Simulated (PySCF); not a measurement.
**Run report: C9H12MoO3, excited-state calculation**

C9H12MoO3 (fac-Mo(C2H4)3(CO)3), computed with TDDFT B3LYP/def2-SVPD, vertical, gas phase, core orbitals frozen in the response (PySCF 2.14.0).

The geometry comes from this level: PBE0-D3(BJ)/def2-SVP.

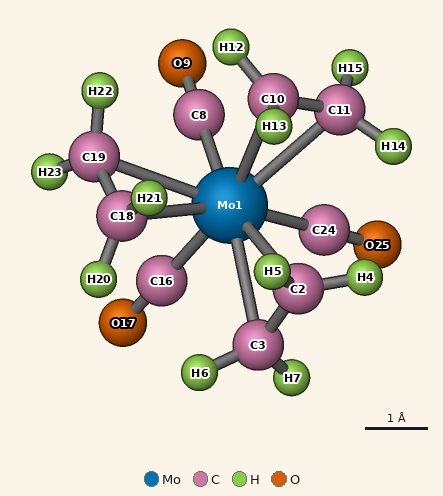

Figure 1. The structure (ball-and-stick view, seen on its broad side; atoms are numbered from 1 in the order of the input). Sticks mark near contacts. Bond lengths as drawn: C–C 1.38 Å, C–H 1.09 Å, C–Mo 1.98 to 2.45 Å and C–O 1.15 Å.

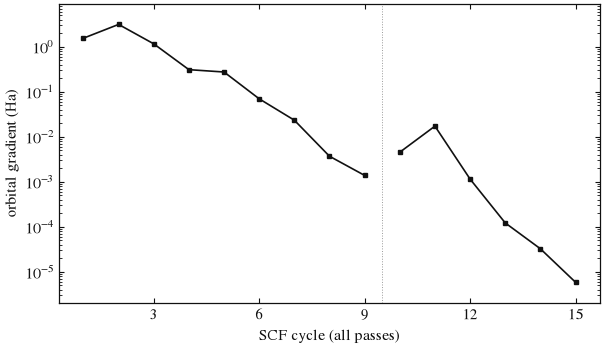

Figure 2. Convergence of the self-consistent field: orbital gradient against the SCF cycle. The dotted line marks the change from a coarse to the final integration grid. The first 9 cycles use a coarse grid, the final grid takes over at cycle 10, and the field converges after 15 cycles in all.

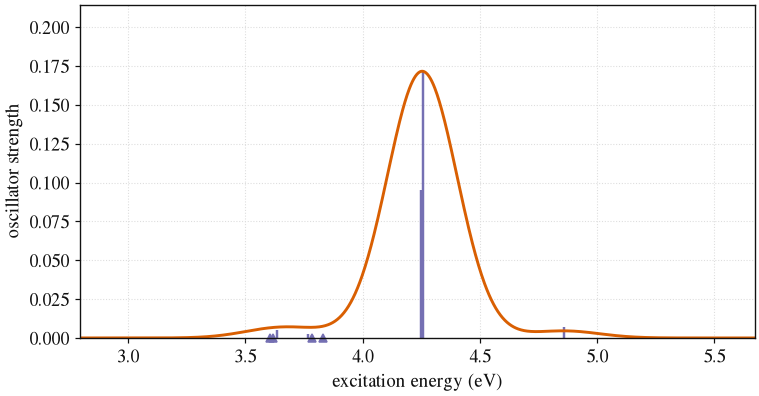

Figure 3. Computed excitations as sticks (degenerate states added up, dark ones marked on the axis), with a Gaussian envelope of 0.35 eV full width at half maximum, scaled to the tallest. Of the 10 states the lowest lies at 3.61 eV (f = 0.002); the strongest line is at 4.26 eV, or 291 nm (f = 0.172, summed over 2 states that lie within 0.004 eV).

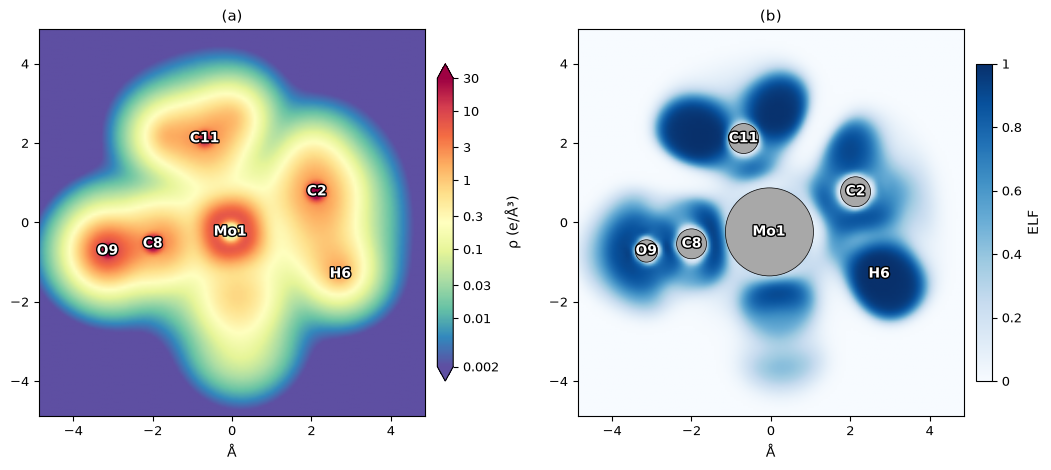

Figure 4. (a) electron density; (b) ELF on the plane of atoms C2, Mo1 and C8. Grey discs, where drawn, cover atomic cores. C–Mo (1.98 Å): ρ is about 0.87 e/Å³ halfway; the ELF peaks at about 0.90 in the valence shell of C, 0.6 Å from its nucleus, and is about 0.20 at the midpoint.

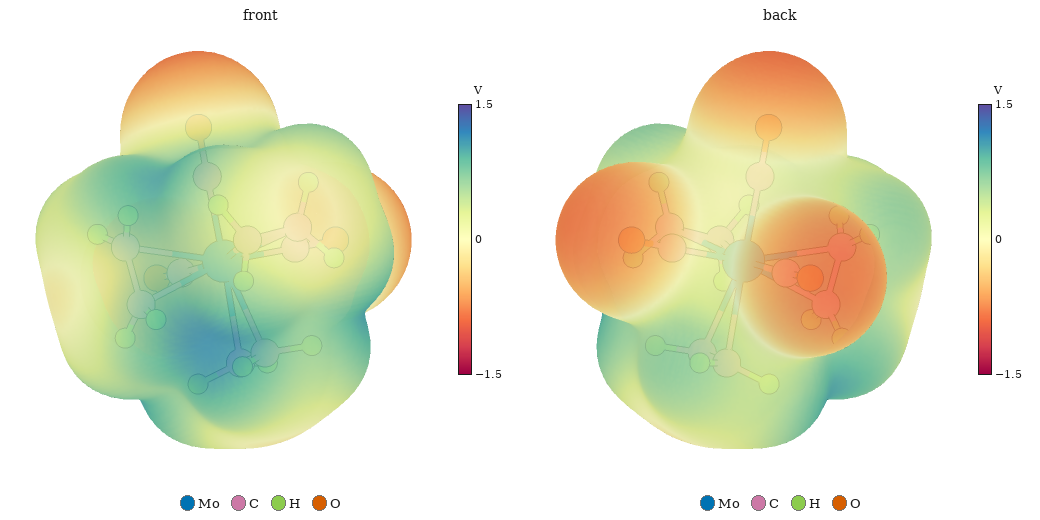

Figure 5. The molecular electrostatic potential painted on the density surface at 0.001 e/bohr³, seen at a tilt and from behind; red is negative and blue positive. A positive charge is drawn to the negative regions and a negative charge to the positive ones.

The input and output of the run follow.

Input file
```
{"job": {"kind": "uv", "xc": "B3LYP", "basis": "def2-SVPD", "ip": false, "nstates": 10}, "charge": 0, "multiplicity": 1}
Mo    -0.291414    -0.304860    -0.295358
C      0.277585    -0.394859     2.028978
C     -1.095101    -0.519390     2.004760
H      0.904152    -1.281632     2.152093
H      0.742576     0.562415     2.274587
H     -1.744602     0.333811     2.212481
H     -1.569679    -1.500315     2.089721
C     -0.242662    -0.437786    -2.275292
O     -0.234056    -0.548580    -3.420433
C      2.015241     0.320725    -0.431641
C      2.028289    -1.057189    -0.475928
H      2.120788     0.897513    -1.353897
H      2.250839     0.847893     0.495827
H      2.258333    -1.649080     0.412789
H      2.124446    -1.587757    -1.426654
C     -2.272364    -0.314314    -0.423692
O     -3.417328    -0.342944    -0.534547
C     -0.479570     2.015088     0.264855
C     -0.548583     1.983781    -1.111806
H     -1.392749     2.112214     0.857485
H      0.450481     2.295510     0.764673
H      0.323679     2.220040    -1.725339
H     -1.510053     2.038175    -1.628722
C     -0.365960    -2.288463    -0.246964
O     -0.442246    -3.436248    -0.237384
```

The first line tells a small driver script what to run in PySCF; the rest is the geometry in Å.

Launched with:
```bash
OMP_NUM_THREADS=2 python <driver script> task.json out
```

Output
```
coarse grid: 100000 points
cycle   1  E = -643.1242943139  dE = -6.203e+00  |g| = 1.546e+00  |ddm| = 1.520e+01
cycle   2  E = -640.5605712198  dE =  2.564e+00  |g| = 3.125e+00  |ddm| = 1.320e+01
cycle   3  E = -643.4002742285  dE = -2.840e+00  |g| = 1.157e+00  |ddm| = 1.212e+01
cycle   4  E = -643.6736521187  dE = -2.734e-01  |g| = 3.090e-01  |ddm| = 1.633e+00
cycle   5  E = -643.6775803232  dE = -3.928e-03  |g| = 2.740e-01  |ddm| = 1.005e+00
cycle   6  E = -643.6935591491  dE = -1.598e-02  |g| = 6.958e-02  |ddm| = 6.888e-01
cycle   7  E = -643.6946718072  dE = -1.113e-03  |g| = 2.330e-02  |ddm| = 1.685e-01
cycle   8  E = -643.6947964085  dE = -1.246e-04  |g| = 3.688e-03  |ddm| = 5.686e-02
cycle   9  E = -643.6947992948  dE = -2.886e-06  |g| = 1.383e-03  |ddm| = 1.063e-02
final grid: 213368 points
cycle  10  E = -643.6948317357  dE =  3.458e-06  |g| = 4.526e-03  |ddm| = 5.176e-02
cycle  11  E = -643.6947700103  dE =  6.173e-05  |g| = 1.719e-02  |ddm| = 3.433e-02
cycle  12  E = -643.6948360878  dE = -6.608e-05  |g| = 1.148e-03  |ddm| = 2.738e-02
cycle  13  E = -643.6948364184  dE = -3.305e-07  |g| = 1.219e-04  |ddm| = 2.153e-03
cycle  14  E = -643.6948364217  dE = -3.276e-09  |g| = 3.249e-05  |ddm| = 3.506e-04
cycle  15  E = -643.6948364219  dE = -2.628e-10  |g| = 5.862e-06  |ddm| = 1.112e-04
converged SCF energy = -643.6948364219

Static polarisability (au): isotropic 169.819, principal 167.606 170.886 170.967

Singlet excitations
state   eV       nm        f      main configurations
  1   3.6060    343.8   0.00154   H-1->L 0.72
  2   3.6169    342.8   0.00142   H-2->L 0.65, H->L+1 0.09
  3   3.6356    341.0   0.00514   H->L 0.71, H-1->L+2 0.10
  4   3.7669    329.1   0.00223   H->L+1 0.57, H-1->L+1 0.16, H-2->L+2 0.14
  5   3.7829    327.7   0.00188   H->L+2 0.51, H-2->L+1 0.23, H-1->L+2 0.16
  6   3.8322    323.5   0.00012   H-1->L+2 0.36, H-2->L+1 0.27, H-2->L+2 0.19
  7   4.2497    291.7   0.09551   H-2->L+1 0.25, H->L+2 0.14, H-1->L+2 0.11
  8   4.2559    291.3   0.08613   H-1->L+1 0.36, H-1->L+2 0.15, H->L+2 0.08
  9   4.2578    291.2   0.08548   H-2->L+2 0.45, H->L+1 0.09
 10   4.8604    255.1   0.00705   H->L+3 0.70, H->L+6 0.09, H-1->L+5 0.08

Triplet excitations (Tamm-Dancoff, eV): 3.2642 3.3281 3.3327 3.5530
```

Summary

```json
{"quantity": "outcome", "value": "converged"}
{"quantity": "total energy", "value": "−643.694836 hartree"}
{"quantity": "HOMO", "value": "−6.14 eV"}
{"quantity": "LUMO", "value": "−1.52 eV"}
{"quantity": "dipole moment", "value": "3.68 D"}
{"quantity": "mean polarisability", "value": "169.82 a.u."}
{"quantity": "lowest singlet excitation", "value": "3.61 eV"}
{"quantity": "hardware", "value": "2 CPU threads, shared host"}
{"quantity": "wall time", "value": "2.1 min (CPU time 4.7 min)"}
{"quantity": "peak memory", "value": "2.9 GiB"}
```

Notes

Spin–orbit coupling is left out, which matters for the heavy atoms.

Hardware: 2 threads of Intel Xeon 6975P-C. The machine was shared with other jobs.
